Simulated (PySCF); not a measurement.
# C₂H₄OSSi: core binding energies at several levels of theory

Aim: compute the core binding energies of C₂H₄OSSi (`C#C[Si@H](O)S`) at several levels, and see how far they spread and what each costs.

Computed with PySCF 2.14.0, with density-fitted response routines of our own, on a single molecule in the gas phase. Atoms are numbered from 0 throughout.

**1. The molecule as given**

9 atoms, charge 0, multiplicity 1; geometry from: PBE0-D3(BJ)/def2-SVP.

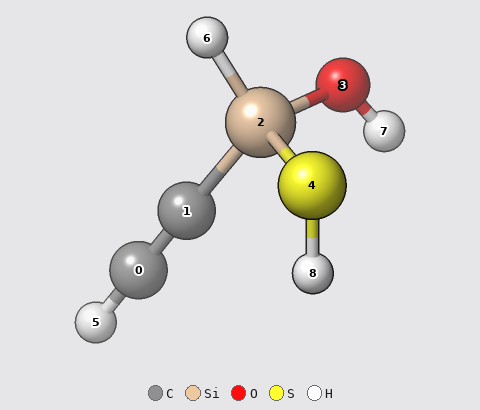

As it starts; carbon grey, silicon light orange, oxygen red, sulfur yellow, hydrogen white, atoms numbered; sticks join atoms by distance.

**2. Core-electron binding energies: SCAN, X2C**

The job: settings as JSON, then the geometry in Å.

```
{"job": {"kind": "xps"}, "charge": 0, "multiplicity": 1}
C      2.210823    -0.215766    -0.405175
C      1.059653    -0.278600    -0.014428
Si    -0.681337    -0.356063     0.555990
O     -1.637930    -1.026299    -0.618132
S     -1.226616     1.634330     1.134904
H      3.229521    -0.161799    -0.747799
H     -0.850881    -1.223133     1.741575
H     -1.639341    -0.607356    -1.483944
H     -0.408472     2.223520     0.235656
```

With the program's defaults for keys left out, this is: delta-SCF UKS SCAN, pcX-2 on the ionised atom, pcseg-1 elsewhere, spin-free X2C.

Started as:

```sh
OMP_NUM_THREADS=1 python probes_run.py task.json out
```

This one command runs all jobs of the session in turn.

What it wrote:

```text
ground state, core basis on atom 0 (C), 129 functions
  cycle   1  E = -842.92109348  |g| = 7.71e-01
  cycle   2  E = -842.66527130  |g| = 1.35e+00
  cycle   3  E = -843.03537214  |g| = 2.32e-01
  cycle   4  E = -843.04811850  |g| = 7.80e-02
  cycle   5  E = -843.04831118  |g| = 7.42e-02
  cycle   6  E = -843.04975916  |g| = 7.85e-03
  cycle   7  E = -843.04978119  |g| = 2.45e-03
  cycle   8  E = -843.04978000  |g| = 7.80e-04
  cycle   9  E = -843.04977981  |g| = 1.96e-04
  E(ground) = -843.10319771 Eh
hole in C 1s of atom 0
  cycle   1  E = -831.77911030  |g| = 1.50e+00
  cycle   2  E = -827.58273949  |g| = 2.60e+00
  cycle   3  E = -831.79036501  |g| = 9.00e-01
  cycle   4  E = -832.09019501  |g| = 7.47e-01
  cycle   5  E = -832.29474121  |g| = 3.49e-01
  cycle   6  E = -832.35685575  |g| = 8.01e-02
  cycle   7  E = -832.35967846  |g| = 5.03e-02
  cycle   8  E = -832.36122096  |g| = 2.00e-02
  cycle   9  E = -832.36159192  |g| = 1.00e-02
  cycle  10  E = -832.36175851  |g| = 6.62e-03
  cycle  11  E = -832.36188082  |g| = 3.18e-03
  cycle  12  E = -832.36190339  |g| = 1.61e-03
  cycle  13  E = -832.36190541  |g| = 6.64e-04
  cycle  14  E = -832.36190641  |g| = 2.02e-04
  E(ion) = -832.41434212 Eh   <S^2> = 0.8583   hole on atom = 1.000   binding energy = 290.859 eV
ground state, core basis on atom 1 (C), 129 functions
  cycle   1  E = -843.05089105  |g| = 6.48e-02
  cycle   2  E = -843.04890199  |g| = 9.22e-02
  cycle   3  E = -843.05044767  |g| = 5.14e-02
  cycle   4  E = -843.05115694  |g| = 7.16e-03
  cycle   5  E = -843.05117291  |g| = 1.34e-03
  cycle   6  E = -843.05117298  |g| = 3.65e-04
  E(ground) = -843.10428474 Eh
hole in C 1s of atom 1
  cycle   1  E = -831.79759175  |g| = 1.51e+00
  cycle   2  E = -828.70175788  |g| = 2.48e+00
  cycle   3  E = -831.93913559  |g| = 7.52e-01
  cycle   4  E = -832.13399754  |g| = 7.02e-01
  cycle   5  E = -832.33726744  |g| = 2.64e-01
  cycle   6  E = -832.36881582  |g| = 7.10e-02
  cycle   7  E = -832.37207685  |g| = 2.02e-02
  cycle   8  E = -832.37268836  |g| = 1.17e-02
  cycle   9  E = -832.37301087  |g| = 7.98e-03
  cycle  10  E = -832.37320387  |g| = 5.47e-03
  cycle  11  E = -832.37324557  |g| = 4.28e-03
  cycle  12  E = -832.37325714  |g| = 1.73e-03
  cycle  13  E = -832.37326011  |g| = 5.49e-04
  cycle  14  E = -832.37326127  |g| = 1.90e-04
  E(ion) = -832.42527190 Eh   <S^2> = 0.8666   hole on atom = 1.000   binding energy = 290.591 eV
ground state, core basis on atom 2 (Si), 140 functions
  cycle   1  E = -843.15124654  |g| = 2.91e-01
  cycle   2  E = -843.14916301  |g| = 1.05e-01
  cycle   3  E = -843.13745644  |g| = 2.28e-01
  cycle   4  E = -843.15169621  |g| = 2.75e-02
  cycle   5  E = -843.15185666  |g| = 4.84e-03
  cycle   6  E = -843.15186470  |g| = 9.58e-04
  cycle   7  E = -843.15186531  |g| = 3.78e-04
  E(ground) = -843.16222725 Eh
hole in Si 1s of atom 2
  cycle   1  E = -774.17152684  |g| = 4.35e+00
  cycle   2  E = -773.60506779  |g| = 2.43e+00
  cycle   3  E = -773.73308754  |g| = 1.52e+00
  cycle   4  E = -774.91772255  |g| = 7.35e-01
  cycle   5  E = -775.15142886  |g| = 3.58e-01
  cycle   6  E = -775.22163247  |g| = 8.08e-02
  cycle   7  E = -775.22516276  |g| = 4.36e-02
  cycle   8  E = -775.22635040  |g| = 1.28e-02
  cycle   9  E = -775.22639716  |g| = 6.88e-03
  cycle  10  E = -775.22641893  |g| = 1.45e-03
  cycle  11  E = -775.22642042  |g| = 4.51e-04
  E(ion) = -775.24584346 Eh   <S^2> = 0.7523   hole on atom = 1.000   binding energy = 1848.099 eV
hole in Si 2p of atom 2
  cycle   1  E = -838.83728107  |g| = 1.24e+00
  cycle   2  E = -838.18655389  |g| = 1.48e+00
  cycle   3  E = -838.81479669  |g| = 7.67e-01
  cycle   4  E = -839.11240769  |g| = 3.05e-01
  cycle   5  E = -839.15461636  |g| = 1.18e-01
  cycle   6  E = -839.16253246  |g| = 3.05e-02
  cycle   7  E = -839.16307237  |g| = 1.39e-02
  cycle   8  E = -839.16316999  |g| = 4.60e-03
  cycle   9  E = -839.16317372  |g| = 2.23e-03
  cycle  10  E = -839.16317721  |g| = 4.16e-04
  E(ion) = -839.18548249 Eh   <S^2> = 0.7516   hole on atom = 1.003   binding energy = 108.213 eV
  2p3/2 = 108.024 eV   2p1/2 = 108.649 eV
ground state, core basis on atom 3 (O), 129 functions
  cycle   1  E = -843.07905877  |g| = 9.93e-02
  cycle   2  E = -843.07832561  |g| = 7.45e-02
  cycle   3  E = -843.07861362  |g| = 6.33e-02
  cycle   4  E = -843.07931240  |g| = 1.51e-02
  cycle   5  E = -843.07937153  |g| = 3.15e-03
  cycle   6  E = -843.07937529  |g| = 4.59e-04
  E(ground) = -843.12883272 Eh
hole in O 1s of atom 3
  cycle   1  E = -822.46108455  |g| = 2.22e+00
  cycle   2  E = -820.30346057  |g| = 2.61e+00
  cycle   3  E = -822.90679815  |g| = 7.88e-01
  cycle   4  E = -823.06546628  |g| = 5.99e-01
  cycle   5  E = -823.19511309  |g| = 3.86e-01
  cycle   6  E = -823.27372223  |g| = 1.03e-01
  cycle   7  E = -823.27995366  |g| = 2.81e-02
  cycle   8  E = -823.28052125  |g| = 7.45e-03
  cycle   9  E = -823.28055448  |g| = 2.18e-03
  cycle  10  E = -823.28055795  |g| = 9.49e-04
  cycle  11  E = -823.28055940  |g| = 2.79e-04
  E(ion) = -823.33119828 Eh   <S^2> = 0.7618   hole on atom = 1.000   binding energy = 538.721 eV
ground state, core basis on atom 4 (S), 140 functions
  cycle   1  E = -843.19192272  |g| = 4.11e-01
  cycle   2  E = -843.18953240  |g| = 1.38e-01
  cycle   3  E = -843.18445824  |g| = 2.11e-01
  cycle   4  E = -843.19300918  |g| = 2.96e-02
  cycle   5  E = -843.19322635  |g| = 1.09e-02
  cycle   6  E = -843.19325167  |g| = 3.99e-03
  cycle   7  E = -843.19325878  |g| = 2.55e-04
  E(ground) = -843.23142544 Eh
hole in S 1s of atom 4
  cycle   1  E = -750.95051751  |g| = 5.08e+00
  cycle   2  E = -749.31830627  |g| = 2.56e+00
  cycle   3  E = -736.04000438  |g| = 3.34e+00
  cycle   4  E = -752.07741255  |g| = 4.08e-01
  cycle   5  E = -751.85234773  |g| = 7.68e-01
  cycle   6  E = -752.15937653  |g| = 1.17e-01
  cycle   7  E = -752.16191711  |g| = 9.33e-02
  cycle   8  E = -752.16608754  |g| = 2.50e-02
  cycle   9  E = -752.16636962  |g| = 8.03e-03
  cycle  10  E = -752.16640043  |g| = 1.07e-03
  cycle  11  E = -752.16640037  |g| = 4.35e-04
  E(ion) = -752.19575288 Eh   <S^2> = 0.7513   hole on atom = 1.000   binding energy = 2477.207 eV
hole in S 2p of atom 4
  cycle   1  E = -836.50898808  |g| = 1.52e+00
  cycle   2  E = -834.62881393  |g| = 1.78e+00
  cycle   3  E = -835.43090623  |g| = 1.53e+00
  cycle   4  E = -836.86890337  |g| = 3.42e-01
  cycle   5  E = -836.93775936  |g| = 1.46e-01
  cycle   6  E = -836.93926050  |g| = 1.51e-01
  cycle   7  E = -836.94780375  |g| = 7.09e-02
  cycle   8  E = -836.95034024  |g| = 2.31e-02
  cycle   9  E = -836.95058273  |g| = 4.94e-03
  cycle  10  E = -836.95059826  |g| = 1.36e-03
  cycle  11  E = -836.95059940  |g| = 4.00e-04
  E(ion) = -836.99573559 Eh   <S^2> = 0.7530   hole on atom = 1.001   binding energy = 169.682 eV
  2p3/2 = 169.414 eV   2p1/2 = 170.657 eV
```

Run time: 31 s. Hardware: 1 thread of Arm Neoverse V1, shared host; peak memory 0.47 GiB.

Binding energies by hole, beside the orbital energy of the ground state; the difference holds orbital relaxation and, for a density functional, its self-interaction error:

```
       hole  stands for                   environment  ΔSCF (eV; 2p as the shell's mean)  −ε (eV)   ⟨S²⟩
  C1s on C0          C0        terminal alkyne carbon                  290.86 (doubtful)    274.3  0.858
  C1s on C1          C1                 alkyne carbon                  290.59 (doubtful)    273.9  0.867
Si1s on Si2         Si2  silicon bonded to C, O, S, H                            1848.10   1794.9  0.752
Si2p on Si2         Si2  silicon bonded to C, O, S, H                             108.23     97.5  0.752
  O1s on O3          O3        oxygen bonded to Si, H                             538.72    517.0  0.762
  S1s on S4          S4        sulfur bonded to Si, H                            2477.21   2415.1  0.751
  S2p on S4          S4        sulfur bonded to Si, H                             169.83    158.2  0.753
```

Doubtful: the ion did not converge, its hole moved, or its ⟨S²⟩ is well above 0.75.

With the spin-orbit splitting: Si2 2p3/2 108.02, 2p1/2 108.65 eV; S4 2p3/2 169.41, 2p1/2 170.66 eV. The table gives each 2p level as the mean over the whole 2p shell (two parts 2p3/2, one part 2p1/2), which differs a little from the single hole in the log.

**3. Core-electron binding energies: B3LYP, X2C**

Same as in step 2 but for these lines:

```diff
@@ -1,2 +1,2 @@
-{"job": {"kind": "xps"}, "charge": 0, "multiplicity": 1}
+{"job": {"kind": "xps", "xc": "B3LYP"}, "charge": 0, "multiplicity": 1}
 C      2.210823    -0.215766    -0.405175
```

With the program's defaults for keys left out, this is: delta-SCF UKS B3LYP, pcX-2 on the ionised atom, pcseg-1 elsewhere, spin-free X2C.

What it wrote:

```text
ground state, core basis on atom 0 (C), 129 functions
  cycle   1  E = -843.02945366  |g| = 7.61e-01
  cycle   2  E = -842.84839089  |g| = 1.23e+00
  cycle   3  E = -843.14426082  |g| = 1.55e-01
  cycle   4  E = -843.15001648  |g| = 3.41e-02
  cycle   5  E = -843.15029617  |g| = 1.46e-02
  cycle   6  E = -843.15033793  |g| = 8.06e-03
  cycle   7  E = -843.15035299  |g| = 9.08e-04
  cycle   8  E = -843.15035346  |g| = 1.91e-04
  E(ground) = -843.15060597 Eh
hole in C 1s of atom 0
  cycle   1  E = -831.88302885  |g| = 1.51e+00
  cycle   2  E = -828.56300214  |g| = 2.55e+00
  cycle   3  E = -832.09384499  |g| = 7.06e-01
  cycle   4  E = -832.27892852  |g| = 6.03e-01
  cycle   5  E = -832.42833529  |g| = 2.31e-01
  cycle   6  E = -832.45322530  |g| = 3.87e-02
  cycle   7  E = -832.45401392  |g| = 1.96e-02
  cycle   8  E = -832.45423307  |g| = 9.58e-03
  cycle   9  E = -832.45429657  |g| = 3.81e-03
  cycle  10  E = -832.45431994  |g| = 2.15e-03
  cycle  11  E = -832.45433546  |g| = 1.01e-03
  cycle  12  E = -832.45433838  |g| = 3.30e-04
  E(ion) = -832.45460690 Eh   <S^2> = 0.7870   hole on atom = 1.000   binding energy = 291.053 eV
ground state, core basis on atom 1 (C), 129 functions
  cycle   1  E = -843.15135377  |g| = 4.63e-02
  cycle   2  E = -843.15073488  |g| = 5.42e-02
  cycle   3  E = -843.15122567  |g| = 3.18e-02
  cycle   4  E = -843.15148173  |g| = 3.95e-03
  cycle   5  E = -843.15148761  |g| = 5.92e-04
  cycle   6  E = -843.15148782  |g| = 1.10e-04
  E(ground) = -843.15155505 Eh
hole in C 1s of atom 1
  cycle   1  E = -831.90301731  |g| = 1.51e+00
  cycle   2  E = -829.69562464  |g| = 2.23e+00
  cycle   3  E = -832.22150496  |g| = 5.69e-01
  cycle   4  E = -832.37801409  |g| = 4.29e-01
  cycle   5  E = -832.45020803  |g| = 1.83e-01
  cycle   6  E = -832.46574103  |g| = 4.59e-02
  cycle   7  E = -832.46695964  |g| = 8.99e-03
  cycle   8  E = -832.46706203  |g| = 4.39e-03
  cycle   9  E = -832.46710150  |g| = 3.02e-03
  cycle  10  E = -832.46712548  |g| = 2.41e-03
  cycle  11  E = -832.46713450  |g| = 6.63e-04
  cycle  12  E = -832.46713469  |g| = 2.03e-04
  E(ion) = -832.46728901 Eh   <S^2> = 0.7864   hole on atom = 1.000   binding energy = 290.734 eV
ground state, core basis on atom 2 (Si), 140 functions
  cycle   1  E = -843.22353784  |g| = 1.69e-01
  cycle   2  E = -843.22362780  |g| = 4.99e-02
  cycle   3  E = -843.22374697  |g| = 3.22e-02
  cycle   4  E = -843.22392747  |g| = 1.58e-02
  cycle   5  E = -843.22399107  |g| = 3.21e-03
  cycle   6  E = -843.22399479  |g| = 3.33e-04
  E(ground) = -843.22395815 Eh
hole in Si 1s of atom 2
  cycle   1  E = -774.28146566  |g| = 4.39e+00
  cycle   2  E = -774.11287598  |g| = 2.25e+00
  cycle   3  E = -774.42608727  |g| = 1.25e+00
  cycle   4  E = -775.14343070  |g| = 6.29e-01
  cycle   5  E = -775.32394163  |g| = 2.44e-01
  cycle   6  E = -775.35568226  |g| = 3.54e-02
  cycle   7  E = -775.35640314  |g| = 1.35e-02
  cycle   8  E = -775.35652633  |g| = 2.96e-03
  cycle   9  E = -775.35653166  |g| = 8.34e-04
  cycle  10  E = -775.35653109  |g| = 4.67e-04
  E(ion) = -775.35648493 Eh   <S^2> = 0.7517   hole on atom = 1.000   binding energy = 1846.768 eV
hole in Si 2p of atom 2
  cycle   1  E = -838.91661477  |g| = 1.24e+00
  cycle   2  E = -838.55175020  |g| = 1.30e+00
  cycle   3  E = -839.05062437  |g| = 5.93e-01
  cycle   4  E = -839.22125001  |g| = 2.23e-01
  cycle   5  E = -839.24379935  |g| = 7.35e-02
  cycle   6  E = -839.24682147  |g| = 1.05e-02
  cycle   7  E = -839.24689255  |g| = 2.94e-03
  cycle   8  E = -839.24689738  |g| = 7.89e-04
  cycle   9  E = -839.24689835  |g| = 4.37e-04
  E(ion) = -839.24686150 Eh   <S^2> = 0.7520   hole on atom = 1.002   binding energy = 108.222 eV
  2p3/2 = 108.042 eV   2p1/2 = 108.663 eV
ground state, core basis on atom 3 (O), 129 functions
  cycle   1  E = -843.17842256  |g| = 6.87e-02
  cycle   2  E = -843.17822582  |g| = 4.27e-02
  cycle   3  E = -843.17829568  |g| = 3.80e-02
  cycle   4  E = -843.17855651  |g| = 7.88e-03
  cycle   5  E = -843.17857130  |g| = 1.94e-03
  cycle   6  E = -843.17857296  |g| = 2.53e-04
  E(ground) = -843.17862515 Eh
hole in O 1s of atom 3
  cycle   1  E = -822.57570891  |g| = 2.23e+00
  cycle   2  E = -821.65456256  |g| = 2.35e+00
  cycle   3  E = -823.24209999  |g| = 5.08e-01
  cycle   4  E = -823.28513048  |g| = 4.14e-01
  cycle   5  E = -823.37209847  |g| = 1.76e-01
  cycle   6  E = -823.38700456  |g| = 4.94e-02
  cycle   7  E = -823.38840053  |g| = 8.25e-03
  cycle   8  E = -823.38844728  |g| = 2.59e-03
  cycle   9  E = -823.38845123  |g| = 7.81e-04
  cycle  10  E = -823.38845182  |g| = 3.96e-04
  E(ion) = -823.38832937 Eh   <S^2> = 0.7568   hole on atom = 1.000   binding energy = 538.521 eV
ground state, core basis on atom 4 (S), 140 functions
  cycle   1  E = -843.28120299  |g| = 2.26e-01
  cycle   2  E = -843.28072376  |g| = 7.81e-02
  cycle   3  E = -843.28005392  |g| = 9.37e-02
  cycle   4  E = -843.28170139  |g| = 1.35e-02
  cycle   5  E = -843.28172339  |g| = 8.59e-03
  cycle   6  E = -843.28174231  |g| = 7.31e-04
  cycle   7  E = -843.28174162  |g| = 6.40e-05
  E(ground) = -843.28181479 Eh
hole in S 1s of atom 4
  cycle   1  E = -751.12156035  |g| = 5.14e+00
  cycle   2  E = -749.80773565  |g| = 2.53e+00
  cycle   3  E = -742.54473889  |g| = 2.89e+00
  cycle   4  E = -752.28956935  |g| = 2.40e-01
  cycle   5  E = -752.28738239  |g| = 2.84e-01
  cycle   6  E = -752.32148697  |g| = 7.18e-02
  cycle   7  E = -752.32330157  |g| = 2.50e-02
  cycle   8  E = -752.32351434  |g| = 1.44e-02
  cycle   9  E = -752.32361533  |g| = 3.08e-03
  cycle  10  E = -752.32361898  |g| = 6.32e-04
  cycle  11  E = -752.32362039  |g| = 2.18e-04
  E(ion) = -752.32375518 Eh   <S^2> = 0.7515   hole on atom = 1.000   binding energy = 2475.095 eV
hole in S 2p of atom 4
  cycle   1  E = -836.62669189  |g| = 1.52e+00
  cycle   2  E = -836.53508040  |g| = 1.24e+00
  cycle   3  E = -836.99863782  |g| = 3.20e-01
  cycle   4  E = -837.03215447  |g| = 2.16e-01
  cycle   5  E = -837.04998055  |g| = 9.83e-02
  cycle   6  E = -837.05482672  |g| = 2.67e-02
  cycle   7  E = -837.05513129  |g| = 6.35e-03
  cycle   8  E = -837.05515114  |g| = 1.10e-03
  cycle   9  E = -837.05515251  |g| = 3.36e-04
  E(ion) = -837.05529253 Eh   <S^2> = 0.7518   hole on atom = 1.001   binding energy = 169.432 eV
  2p3/2 = 169.123 eV   2p1/2 = 170.352 eV
```

Run time: 39 s. Hardware: 1 thread of Arm Neoverse V1, shared host; peak memory 0.55 GiB.

Binding energies by hole, beside the orbital energy of the ground state; the difference holds orbital relaxation and, for a density functional, its self-interaction error:

```
       hole  stands for                   environment  ΔSCF (eV; 2p as the shell's mean)  −ε (eV)   ⟨S²⟩
  C1s on C0          C0        terminal alkyne carbon                             291.05    277.7  0.787
  C1s on C1          C1                 alkyne carbon                             290.73    277.2  0.786
Si1s on Si2         Si2  silicon bonded to C, O, S, H                            1846.77   1804.4  0.752
Si2p on Si2         Si2  silicon bonded to C, O, S, H                             108.25    100.1  0.752
  O1s on O3          O3        oxygen bonded to Si, H                             538.52    521.2  0.757
  S1s on S4          S4        sulfur bonded to Si, H                            2475.09   2425.2  0.751
  S2p on S4          S4        sulfur bonded to Si, H                             169.53    160.4  0.752
```

With the spin-orbit splitting: Si2 2p3/2 108.04, 2p1/2 108.66 eV; S4 2p3/2 169.12, 2p1/2 170.35 eV. The table gives each 2p level as the mean over the whole 2p shell (two parts 2p3/2, one part 2p1/2), which differs a little from the single hole in the log.

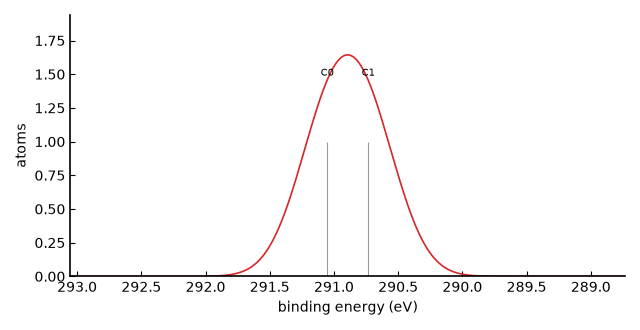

The C1s photoelectron lines, weighted by the number of atoms. Lines are broadened to a width of 0.60 eV (Gaussian).

[end of part 1 of 4]
